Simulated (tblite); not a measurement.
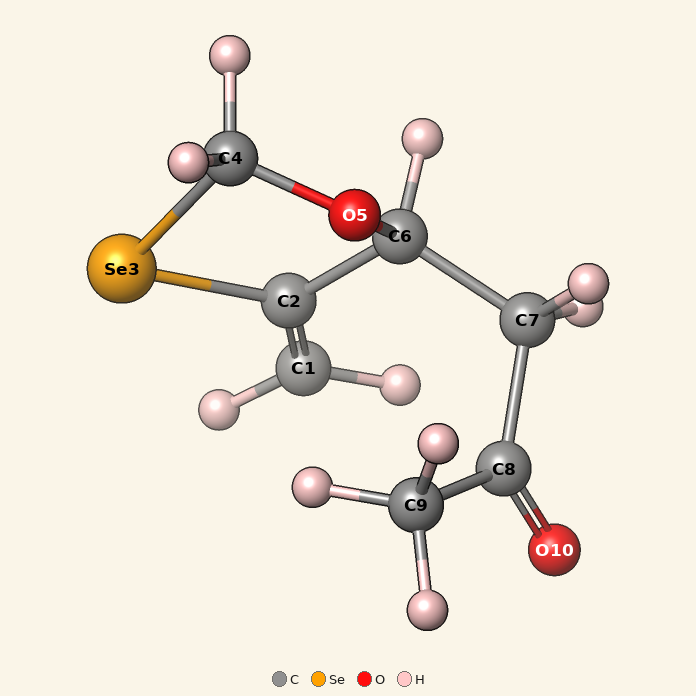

Distant atoms are faded towards the background colour. The computed structure is the end point of a GFN2-xTB optimisation. A GFN2-xTB frequency run at this geometry shows a minimum.

### How is the 5-membered ring C2–Se3–C4–O5–C6 puckered?

It is a twist (half-chair). The Cremer–Pople amplitude Q is 0.42 Å.

### Give the torsion angles round the ring, beginning with the bond from its second to its third atom.

−29°, 49°, −47°, 20°, 4°.

Run time: the GFN2-xTB harmonic vibrations run behind this (20 atoms in its input) took 0.82 s (wall time) on one thread of Arm Neoverse V2, with a peak memory of 0.18 GiB. The host was shared with other jobs, which can slow a run.
